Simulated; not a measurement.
## Ligand exchange: CHBrCl2 + C2H6Sn → CH2BrCl + C2H5ClSn

Species: CHBrCl2 (bromodichloromethane) `ClC(Cl)Br`, singlet; C2H6Sn `C=[CH][SnH3]`, singlet; CH2BrCl (bromochloromethane) `ClCBr`, singlet; C2H5ClSn `C=[CH][SnH2][Cl]`, singlet. The partners trade Cl for H: C–Cl and Sn–H bonds give way to C–H and Sn–Cl.

Shapes, held fixed at every level: PBE0-D4/def2-TZVP. Flexible molecules stand in one conformer, not always the lowest. Programs: an electronic-structure code. The zero-point and thermal change to 298 K, harmonic and unscaled (PBE0-D4/def2-TZVP), is +11.8 kJ/mol.

```
                level                    kind  ΔH(298 K) (kJ/mol)  less CCSD(T)/def2-TZVPP core time (sum over the molecules)
          HF/def2-SVP            Hartree–Fock              -201.7                    -35.6                                  –
     SPW92/def2-TZVPP                     LDA              -144.1                    +22.0                               16 s
r2SCAN0-D4/def2-TZVPP           global hybrid              -174.1                     -8.0                               40 s
   wB97M-V/def2-TZVPP  range-separated hybrid              -168.0                     -1.9                               83 s
    B2PLYP/def2-TZVPP           double hybrid              -172.1                     -6.0                               40 s
      CCSD/def2-TZVPP   coupled cluster or CI              -171.1                     -5.0                                  –
   CCSD(T)/def2-TZVPP   coupled cluster or CI              -166.1                      0.0                            6.4 min
```

The highest level, CCSD(T)/def2-TZVPP, gives ΔH(298 K) = -166.1 kJ/mol; the levels span -201.7 to -144.1. The column of differences is taken from that level and isn't an error. No measured value is set beside it here. For atoms past krypton def2 sets carry core potentials with scalar relativity. Relativity is left out for Br unless named. Correlated rows may include outer-core shells of Br, Sn, which these sets cover unevenly. Core time is wall time times threads, on shared x86 and Arm servers, and rough.

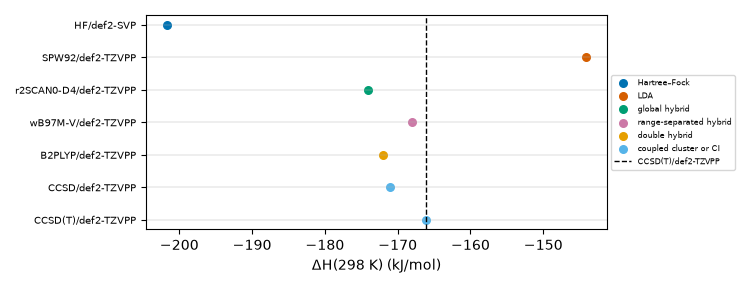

The values of the table, level by level.

Cost: 28 timed runs behind this (inputs of 5 to 9 atoms) needed 0.45 to 77 s of wall time each (median 3.5 s), on 2 to 4 threads of various Arm Neoverse and Intel Xeon processors (where recorded). Among them: CCSD(T)/def2-SVP single point (4 runs), 0.6 to 3.1 s each; r2SCAN0-D4/def2-TZVPP single point (4 runs), 2 to 4.1 s each; wB97M-V/def2-TZVPP single point (4 runs), 3.8 to 7.5 s each; CCSD(T)/def2-TZVPP single point (4 runs), 4.9 to 63 s each; PBE0-D4/def2-TZVP vibrational analysis (4 runs), 15 to 77 s each. The times give a sense of scale, and aren't a controlled comparison. Some hosts were shared with other jobs. The program was a development build.
